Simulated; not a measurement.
# ZrSeS (1T monolayer (Janus)): the gap up the ladder of methods, part 2 of 2

Wanted: a ladder of band gaps for ZrSeS (1T monolayer (Janus)), from density functionals to G0W0.

Density functionals, hybrids and G0W0, plane waves, PAW. Known limits of the many-body steps: finite bands, screening cutoff and k mesh; no spin-orbit coupling in G0W0; screening cutoff under 40 eV in some runs; crude mesh.

So far. Step 5 (HSE06 on the 6×6×1 mesh): Over mesh and listed points the gap is 1.468 eV, from k = Γ to k = (0.500, 0.000, 0.000). The least direct gap found is 2.062 eV, at k = Γ. HSE06 against PBE: 1.468 − 0.751 = +0.717 eV, with the same mesh, files and cutoff, and both edges at the same k points. The program's warnings for this run: xc potential rough in thin density. Step 6 (PBE0 on the 6×6×1 mesh): Over mesh and listed points the gap is 2.130 eV, from k = Γ to k = (0.500, 0.000, 0.000).

In doubt: masses and optical values from hybrid runs of this build are listed as unsure (step 8), which bears on the screening that GW takes from such a start.

### Step 7. G0W0@PBE, 6×6×1 mesh, 688 empty bands, screening to 90 eV, PAW set soft_1 files

G0W0 replaces the xc potential by a self-energy built once from the orbitals of the start. Levels are corrected in the window of bands that the input names, at points of the mesh.

This step: G0W0 on PBE, plane waves, PAW; PAW set soft_1.

The input, input.yaml:

```yaml
crystal:
  lattice:
    - [3.7477856942, 0.0, 0.0]
    - [-1.8738928471, 3.2456776191, 0.0]
    - [0.0, 0.0, 29.2]
  atoms:
    - { symbol: Zr, position: [0.0, 0.0, 0.504270718] }
    - { symbol: S, position: [0.3333333333, 0.6666666667, 0.551681759] }
    - { symbol: Se, position: [0.6666666667, 0.3333333333, 0.448318241] }
  periodic: [true, true, false]
kpoints:
  mp_grid: { grid: [6, 6, 1] }
hamiltonian:
  xc: pbe
  pseudopotentials: { kind: paw, paw: { folder: soft_1 } }
scf:
  occupations: { method: fixed }
  convergence: { dr2_threshold: 1.0e-10 }
gw:
  n_empty_bands: 688
  ecut_chi: 90.0
  qp_bands: [v2, c2]
  qp_kpoints: band_edges
  screening: { model: contour_deformation }
```

The run is started by

```console
> dft run input.yaml --threads 4 --pin off --max-ram 17510MiB --backend cpu --events-out ev --progress --plain --runs-dir out
```

Numbers of over 12 decimals in the logs are rounded to 6 here.

Output:

```text
[...]
Crystal: 3 atoms, lattice volume = 355.192 Å³
Basis set: ecut = 420 eV, 6973 PW (Γ)
Bands: 21, of which v1, the nominal top of the filled ones, is band 17 counted from 1 (16 counted from 0)
Symmetry: 6 space group operations
[...]
k-points: 7 of 36 (time reversal used)
[...]
1    19     -3.8893   -10.9638    -4.8999   -16.4309  0.6683    -3.2986    -3.3220  root
[...]
6    16     -7.8175   -17.4679     2.2778   -14.7131  0.6451    -8.3160    -8.2946  root
     6    17     -7.7504   -17.3695     2.5709   -14.2248  0.6576    -8.3509    -8.3242  root
     6    18     -3.9255    -9.9378    -5.3979   -15.9409  0.6745    -3.2908    -3.3202  root
     6    19     -3.3941   -10.7285    -5.2705   -16.5864  0.6576    -2.7805    -2.8066  root
[key lines of the parts left out:]
SCF converged after 13 iterations
Free energy (F): -10559.380080 eV
Fermi energy:    -5.878483 eV
```

It took 11 min on 4 threads of Arm Neoverse V1, shared host; peak memory 8.4 GiB; 44 min of CPU time.

This step gave:

```
bands summed                                    : 705
plane waves in the screening matrix             : 651
G0W0 gap over the corrected points              : 1.723 eV
k of the valence top                            : 0, 0, 0
k of the conduction bottom                      : 0, -0.5, 0
starting gap on the mesh                        : 0.7507 eV
Z at the valence top                            : 0.6963
Z at the conduction bottom                      : 0.6941
least direct G0W0 gap over the corrected points : 2.337 eV
```

Over 5 of 7 irreducible mesh points the G0W0 gap is 1.723 eV, from k = Γ to k = (0.000, -0.500, 0.000). The PBE gap of this run on the mesh is 0.751 eV. The two states that bound the G0W0 gap lie that far apart at the start, so the correction of the gap is 1.723 − 0.751 = +0.972 eV.

### Step 8. G0W0@HSE06, 6×6×1 mesh, 320 empty bands, screening to 54 eV, PAW set soft_1 files

This step: G0W0 on HSE06, plane waves, PAW; PAW set soft_1.

Changes to input.yaml since step 7:

```diff
@@ -13,3 +13,3 @@
 hamiltonian:
-  xc: pbe
+  xc: hse06
   pseudopotentials: { kind: paw, paw: { folder: soft_1 } }
@@ -17,6 +17,5 @@
   occupations: { method: fixed }
-  convergence: { dr2_threshold: 1.0e-10 }
 gw:
-  n_empty_bands: 688
-  ecut_chi: 90.0
+  n_empty_bands: 320
+  ecut_chi: 54.0
   qp_bands: [v2, c2]
```

Output:

```text
[...]
Crystal: 3 atoms, lattice volume = 355.192 Å³
Basis set: ecut = 420 eV, 6973 PW (Γ)
Bands: 21, of which v1, the nominal top of the filled ones, is band 17 counted from 1 (16 counted from 0)
Symmetry: 6 space group operations
[...]
k-points: 7 of 36 (time reversal used)
[...]
1    18     -4.3988    -9.7972    -4.1174   -14.5116  0.7495    -3.7905    -3.8019  root
     1    19     -3.6042   -10.4317    -4.4416   -15.4775  0.7346    -2.9859    -3.0000  root
[...]
6    16     -8.6020   -17.4732     2.1238   -15.3093  0.7186    -8.6422    -8.6421  root
     6    17     -8.5822   -17.3994     2.3588   -14.9467  0.7244    -8.6764    -8.6761  root
     6    18     -3.5900    -9.5122    -4.7708   -14.8359  0.7366    -3.0259    -3.0372  root
     6    19     -3.0407   -10.3370    -4.6324   -15.5627  0.7263    -2.4321    -2.4474  root
[key lines of the parts left out:]
Free energy (F): -10564.008618 eV
Fermi energy:    -6.446080 eV
```

It took 6.7 min on 4 threads; peak memory 5.1 GiB.

This step gave:

| Property | Result |
| --- | --- |
| bands summed | 337 |
| plane waves in the screening matrix | 311 |
| G0W0 gap over the corrected points | 2.072 eV |
| k of the valence top | 0, 0, 0 |
| k of the conduction bottom | 0, -0.5, 0 |
| starting gap on the mesh | 1.468 eV |
| Z at the valence top | 0.7581 |
| Z at the conduction bottom | 0.7553 |
| least direct G0W0 gap over the corrected points | 2.706 eV |

Over 6 of 7 irreducible mesh points the G0W0 gap is 2.072 eV, from k = Γ to k = (0.000, -0.500, 0.000). The HSE06 gap of this run on the mesh is 1.468 eV. The two states that bound the G0W0 gap lie that far apart at the start, so the correction of the gap is 2.072 − 1.468 = +0.604 eV. G0W0@HSE06 against G0W0@PBE with 337 bands (a further run, in the table below): 2.072 − 1.630 = +0.442 eV, with the same mesh, files and cutoffs, and both edges at the same k points.

### Step 9. The ladder

Each gap is the least one over the points named; times are wall times on shared hosts, not benchmarks. A G0W0 time includes the run's own self-consistent start. Runs with listed points see these and the mesh alone, so an edge that moves elsewhere is missed. Rows marked * are further runs, not shown as steps, whose inputs differ from the G0W0 step on the same start in the columns given; solver thresholds can differ too. Symmetry makes (0.500, 0.000, 0.000) and (0.000, -0.500, 0.000) one point.

```csv
level,mesh,"files, cutoff","bands summed, screening",points,gap (eV),valence top,conduction bottom,least direct gap (eV),time
PBE,6×6×1,"soft_1 PAW, 420 eV",-,mesh and path,0.751,Γ,"(0.500, 0.000, 0.000)",1.256,5.2 s
PBE+SOC,9×9×1,"soft_1 PAW, 420 eV",-,mesh and path,0.649,Γ,"(0.500, 0.000, 0.000)",1.153,42 s
r2SCAN,9×9×1,"soft_1 PAW, 500 eV",-,mesh and listed points,1.070,Γ,"(0.500, 0.000, 0.000)",1.574,11 s
HSE06,6×6×1,"soft_1 PAW, 420 eV",-,mesh and listed points,1.468,Γ,"(0.500, 0.000, 0.000)",2.062,87 s
PBE0,6×6×1,"soft_1 PAW, 420 eV",-,mesh and listed points,2.130,Γ,"(0.500, 0.000, 0.000)",2.720,87 s
G0W0@PBE*,6×6×1,"soft_1 PAW, 420 eV","130, 27 eV",5 of 7 irreducible mesh points,1.614,Γ,"(0.000, -0.500, 0.000)",2.260,30 s
G0W0@PBE*,6×6×1,"soft_1 PAW, 420 eV","337, 54 eV",5 of 7 irreducible mesh points,1.630,Γ,"(0.000, -0.500, 0.000)",2.255,2.3 min
G0W0@PBE,6×6×1,"soft_1 PAW, 420 eV","705, 90 eV",5 of 7 irreducible mesh points,1.723,Γ,"(0.000, -0.500, 0.000)",2.337,11 min
G0W0@PBE*,9×9×1,"soft_1 PAW, 420 eV","337, 54 eV",9 of 12 irreducible mesh points,1.741,Γ,"(0.000, 0.444, 0.000)",2.341,8.2 min
G0W0@PBE*,3×3×1,"soft_1 PAW, 420 eV","337, 54 eV",all 3 irreducible mesh points,1.367,Γ,"(0.000, 0.333, 0.000)",1.847,36 s
G0W0@HSE06,6×6×1,"soft_1 PAW, 420 eV","337, 54 eV",6 of 7 irreducible mesh points,2.072,Γ,"(0.000, -0.500, 0.000)",2.706,6.7 min
```

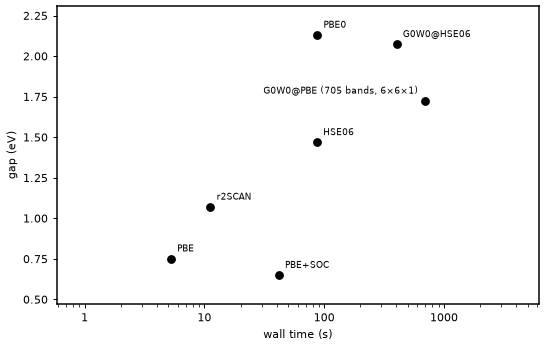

Gap against wall time for the runs shown as steps.

### Step 10. Summary of results

| Quantity | Value |
| --- | --- |
| PBE, over mesh and path | 0.751 eV |
| PBE+SOC, over mesh and path | 0.649 eV |
| r2SCAN, over mesh and listed points | 1.070 eV |
| HSE06, over mesh and listed points | 1.468 eV |
| PBE0, over mesh and listed points | 2.130 eV |
| G0W0@PBE (705 bands, 6×6×1), over 5 of 7 irreducible mesh points | 1.723 eV |
| G0W0@HSE06, over 6 of 7 irreducible mesh points | 2.072 eV |
| known limits | finite bands, screening cutoff and k mesh; no spin-orbit coupling in G0W0; screening cutoff under 40 eV in some runs; crude mesh |

The rows run from 0.649 eV (PBE+SOC) to 2.130 eV (PBE0). They differ in mesh, plane-wave cutoff, bands and screening cutoff of G0W0 and the points over which the gap was sought as well as in level, so only pairs that share these are like for like. HSE06 against PBE: 1.468 − 0.751 = +0.717 eV, with the same mesh, files and cutoff, and both edges at the same k points. PBE0 against HSE06: 2.130 − 1.468 = +0.662 eV, with the same mesh, files and cutoff, and both edges at the same k points. G0W0@HSE06 against G0W0@PBE with 337 bands: 2.072 − 1.630 = +0.442 eV, with the same mesh, files and cutoffs, and both edges at the same k points. G0W0@PBE (705 bands, 6×6×1) moves the gap of its own start on the mesh by 1.723 − 0.751 = +0.972 eV, between the same two levels. Both edges that PBE shows over mesh and path lie at k points where levels were corrected. Levels at other points were not corrected, so a lower G0W0 gap elsewhere in the zone is not ruled out. G0W0@HSE06 moves the gap of its own start on the mesh by 2.072 − 1.468 = +0.604 eV, between the same two levels. Both edges that HSE06 shows over mesh and listed points lie at k points where levels were corrected. Levels at other points were not corrected, so a lower G0W0 gap elsewhere in the zone is not ruled out. What spin-orbit coupling does to the G0W0 levels was not computed, so no sum with the G0W0 gap is formed. For G0W0@PBE: from 130 bands and 27 eV to 705 bands and 90 eV the gap moves by 1.723 − 1.614 = +0.109 eV (rung by rung 1.614, 1.630, 1.723 eV); bands and screening cutoff rise together, so their parts are not told apart. A line in one over the bands through the two highest rungs gives 1.723 + (1.723 − 1.630) × 337 / (705 − 337) = 1.808 eV, and through the pair below 1.630 + (1.630 − 1.614) × 130 / (337 − 130) = 1.640 eV. The two differ by 0.168 eV, not under the 0.030 eV asked, so the law does not hold well over these rungs and the limit is not known. The other G0W0 rows are shown at one basis each (337 bands), so their distance from the limit is not known here. With the 9×9×1 mesh in place of the 6×6×1 mesh and all else as in the G0W0@PBE row with 337 bands, the gap differs by 1.741 − 1.630 = +0.111 eV, and that of the start by 0.780 − 0.751 = +0.029 eV; an edge lies at another k point, so this need not be the shift of one pair of states. With the 3×3×1 mesh in place of the 6×6×1 mesh and all else as in the G0W0@PBE row with 337 bands, the gap differs by 1.367 − 1.630 = −0.263 eV, and that of the start by 0.828 − 0.751 = +0.077 eV; an edge lies at another k point, so this need not be the shift of one pair of states. The G0W0 runs are scalar-relativistic. G0W0 is shown with one set of atomic data (soft_1 PAW), so the error from the files is not known here. A screening cutoff under 40 eV is crude: G0W0@PBE with 130 bands at 27 eV. The 3×3×1 mesh is crude for this cell: the images of its supercell lie only 11 Å apart. Failed or unusable runs of this series, left out of the table: G0W0@PBE (6×6×1 mesh, soft_1 PAW files, 420 eV, 1265 empty bands) reached its time limit after 25 min.

[Paths, hosts, dates, memory and timing lines, banners, echoed tables and standing remarks are left out of the program output.]

[Logs are printed without paths, hosts, clocks, repeated set-up lines and the standing remarks that a program may print on its own settings, such as how far it seeks lower states.]

[Runs of the session that timed out or met a known fault of the program may be left out.]

[Cells called generated may have been cut or substituted from an entry of the Crystallography Open Database or the Materials Project.]

[Hosts, paths, dates, database ids (printed as entryN), source tags and the programs' standing remarks are cut or masked in the printed files.]
